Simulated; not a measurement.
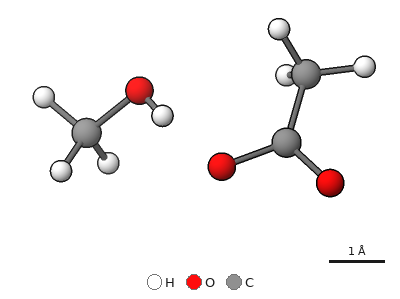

This is the input geometry for a relaxation of C₃H₇O₃ (multiplicity 2) (started from a transition state, displaced along its imaginary mode). Style: ball-and-stick. Shown at a tilt.

Level of theory: UKS PBE0-D4/def2-TZVP.

Input
```yaml
crystal:
  periodic: [false, false, false]
  atoms:
    - {symbol: H, position_ang: [0.135924, -0.277671, -0.844713]}
    - {symbol: O, position_ang: [1.171754, 0.527177, -0.103871]}
    - {symbol: C, position_ang: [1.265252, 0.320033, 1.152484]}
    - {symbol: C, position_ang: [0.289524, -0.482330, 1.927601]}
    - {symbol: O, position_ang: [2.274095, 0.857073, 1.633193]}
    - {symbol: O, position_ang: [-0.495562, -0.591948, -1.064065]}
    - {symbol: C, position_ang: [-1.069363, 0.263973, -2.040982]}
    - {symbol: H, position_ang: [0.562542, -0.475944, 2.984654]}
    - {symbol: H, position_ang: [-0.717368, -0.079342, 1.784935]}
    - {symbol: H, position_ang: [0.282346, -1.506089, 1.545429]}
    - {symbol: H, position_ang: [-1.870410, -0.274801, -2.563561]}
    - {symbol: H, position_ang: [-0.324118, 0.545271, -2.793433]}
    - {symbol: H, position_ang: [-1.504617, 1.174698, -1.617771]}
basis:
  gaussian: {orbitals: def2-TZVP}
magnetization: {spin_polarized: true, initial_magnetization: 1}
hamiltonian: {xc: pbe0, dispersion: d4}
relax: {f_tol: 0.005, max_steps: 200}
```

Run as
```bash
dft run in.yaml --threads 2 --pin off --events-out ev --progress --plain --max-ram 31744MiB --backend cuda --devices 0, --max-vram 18GiB
```

Predict the outcome.

Answer. H9 moves most after the best rigid fit: 0.88 Å. Largest moves by element: H 0.88 Å, O 0.74 Å, C 0.21 Å. Some distances before and after: H1–O6 0.739 → 0.964 Å, O2–C3 1.277 → 1.243 Å, C3–O5 1.240 → 1.263 Å, O6–C7 1.420 → 1.409 Å. Bond angles that change, for instance: O2–C3–C4 123.7° → 125.7°. After 37 accepted moves (39 points after the start) the energy has fallen by 266.8 kJ/mol. The largest force component goes from 24 to 0.0024 eV/Å. The line search rejected the trial steps at points 5, 26 of the run, counted from 0. The run took about 60 s of wall time on a shared GPU.

Final geometry:

```xyz
13

H     0.2780   -0.3215   -1.1062
O     1.7954    0.2293    0.1466
C     1.3923    0.2887    1.3207
C     0.3520   -0.5742    1.9219
O     2.0006    1.1938    1.9586
O    -0.6545   -0.5455   -1.2065
C    -1.2372    0.3561   -2.1186
H    -0.0008   -0.1516    2.8625
H    -0.4660   -0.6923    1.2076
H     0.7863   -1.5592    2.1105
H    -2.2957    0.1037   -2.1945
H    -0.7945    0.2752   -3.1184
H    -1.1560    1.3976   -1.7843
```

After the run, drawn alike:

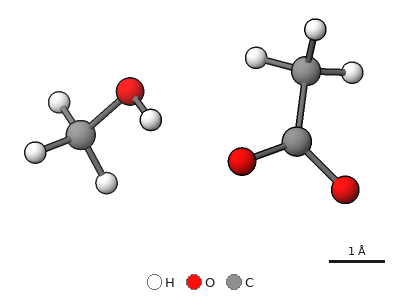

Hardware: one NVIDIA H100 GPU, with 2 threads of AMD EPYC 7R13. The host and GPU were shared, and the program was a development build.
